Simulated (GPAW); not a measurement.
## CH₅FSi: convergence calculation

- system: CH₅FSi
- method: RPBE/szp(dzp), RKS, scalar-relativistic datasets (GPAW 26.7.0)

The geometry comes from this level: GFN2-xTB.

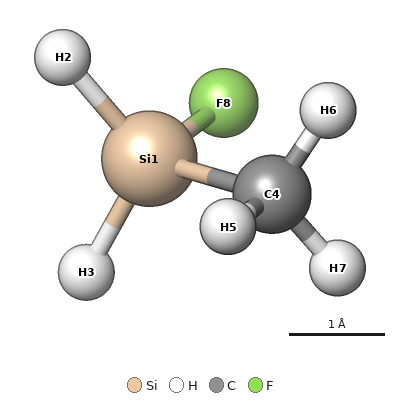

Fig. 1: The structure (ball-and-stick view, seen at a tilt; atoms are numbered from 1 in the order of the input). Bond lengths as drawn: C–H 1.09 Å, C–Si 1.89 Å, F–Si 1.61 Å and H–Si 1.46 Å.

### Results in brief

- outcome: converged
- hardware: 1 thread of Intel Xeon @ 2.70GHz, 189 GiB of memory available, shared host
- wall time: 2.2 min
- peak memory: 0.96 GiB

### Input file (calc.py)
```python
import numpy as np
from ase import Atoms
from ase.units import Bohr, Debye
from gpaw import GPAW

# Geometry
positions_bohr = np.array(
              [[  0.887756,  -1.284768,   0.638803],
               [  0.771197,  -1.485438,   3.380153],
               [  3.427718,  -1.526445,  -0.388830],
               [ -0.852815,   1.569720,  -0.617109],
               [ -0.040213,   3.316564,   0.086304],
               [ -2.831225,   1.535856,  -0.063929],
               [ -0.787033,   1.637372,  -2.670353],
               [ -0.575384,  -3.762842,  -0.365057]])
atoms = Atoms(['Si', 'H', 'H', 'C', 'H', 'H', 'H', 'F'], positions=positions_bohr * Bohr)
atoms.center(vacuum=5.0)

energies, dipoles, levels = [], [], []
for width in [0.01, 0.1, 0.3, 0.5, 1.0]:
    calc = GPAW(mode='lcao',
                basis='szp(dzp)',
                h=0.18,
                xc='RPBE',
                maxiter=150,
                txt=None,
                occupations={'name': 'fermi-dirac', 'width': width})
    atoms.calc = calc
    energies.append(atoms.get_potential_energy())
    dipoles.append(np.linalg.norm(atoms.get_dipole_moment()) / Debye)
    levels.append(calc.get_homo_lumo())
    print(f'width = {width}: E = {energies[-1]:.4f} eV, dipole = {dipoles[-1]:.3f} D, HOMO = {levels[-1][0]:.3f} eV, {calc.get_number_of_iterations()} iterations')
```

Launch command:
```bash
python calc.py
```

### What the program printed
```
width = 0.01: E = -31.4502 eV, dipole = 0.894 D, HOMO = -8.541 eV, 9 iterations
width = 0.1: E = -31.4502 eV, dipole = 0.894 D, HOMO = -8.541 eV, 9 iterations
width = 0.3: E = -31.4502 eV, dipole = 0.894 D, HOMO = -8.541 eV, 9 iterations
width = 0.5: E = -31.4460 eV, dipole = 0.893 D, HOMO = -8.543 eV, 9 iterations
width = 1.0: E = -31.2096 eV, dipole = 0.828 D, HOMO = -8.619 eV, 9 iterations
```
